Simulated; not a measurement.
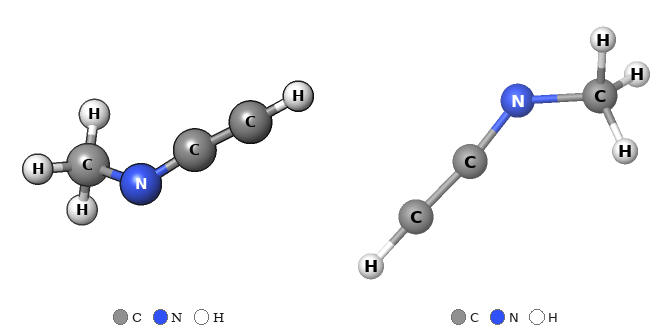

Two views of one molecule.

The species has charge +1 and is a spin singlet. The computed structure is the end point of a PBE0-D4/def2-TZVP optimisation. No frequency run is at hand to confirm it as a minimum.

What does the picture show?

The species is C₃H₄N⁺. As SMILES it reads `[CH+]=C=NC`. It has no ring. The point group is Cs. Coordination: 2 C linear; 1 N bent; 1 C tetrahedral.

Timing: the PBE0-D4/def2-TZVP relaxation behind this (8 atoms in its input) needed 22 s on 2 threads of Arm Neoverse V2. The host was shared, and the program was a development build.
